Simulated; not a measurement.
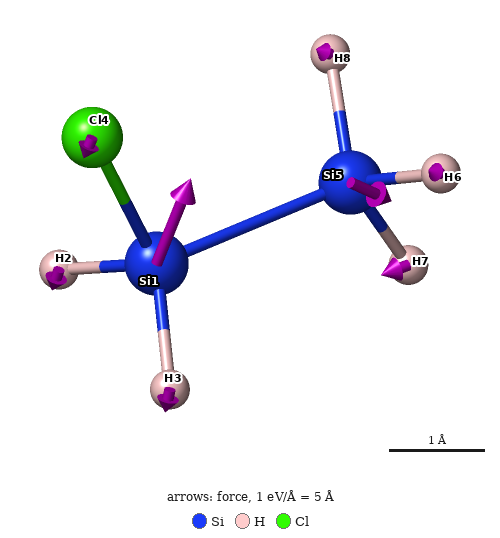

Starting geometry of Si2H5Cl with the computed forces as purple arrows. Style: ball-and-stick. Shown from a free direction.

It is one of the separated products of a reaction.

These are results of RKS PBE0-D4/def2-TZVP, not measurements.

Input file:
```yaml
crystal:
  periodic: [false, false, false]
  atoms:
    - {symbol: Si, position_ang: [-0.900025, -0.506886, -0.790837]}
    - {symbol: H, position_ang: [0.018383, -0.996071, -1.846334]}
    - {symbol: H, position_ang: [-1.318271, -1.631025, 0.079987]}
    - {symbol: Cl, position_ang: [-2.596203, 0.216674, -1.729435]}
    - {symbol: Si, position_ang: [-0.010361, 1.288982, 0.418635]}
    - {symbol: H, position_ang: [-1.013632, 1.763688, 1.406613]}
    - {symbol: H, position_ang: [1.227172, 0.904306, 1.153905]}
    - {symbol: H, position_ang: [0.324360, 2.395466, -0.514989]}
basis:
  gaussian: {orbitals: def2-TZVP}
hamiltonian: {xc: pbe0, dispersion: d4}
relax: {f_tol: 0.005, max_steps: 200}
```

Run as
```bash
dft run in.yaml --threads 4 --pin off --events-out ev --progress --plain --max-ram 9574MiB
```

**What follows when this structure is relaxed?**

It isn't relaxed: the largest force vector, on Si1, is 0.21 eV/Å. The final displacements follow the starting forces only in part (cosine between the two patterns 0.34). The energy falls by 0.11 kcal/mol in 5 accepted moves (6 points after the start). The largest force component goes from 0.19 to 0.0016 eV/Å. The line search rejected the trial step at point 4 of the run, counted from 0. The largest move after the best rigid fit is that of H7, 0.062 Å. By element the largest moves are H 0.062 Å, Cl 0.061 Å, Si 0.030 Å. Near-neighbour distances that change, for instance: Si1–Cl4 2.069 → 2.064 Å. Bond angles that change, for instance: Cl4–Si1–Si5 106.1° → 108.8°, Si1–Si5–H7 111.9° → 109.5°.

Time and hardware: the PBE0-D4/def2-TZVP relaxation behind this (8 atoms in its input) took 18 s of wall time on 4 threads of Arm Neoverse N1. The host was shared with other jobs. The program was a development build.
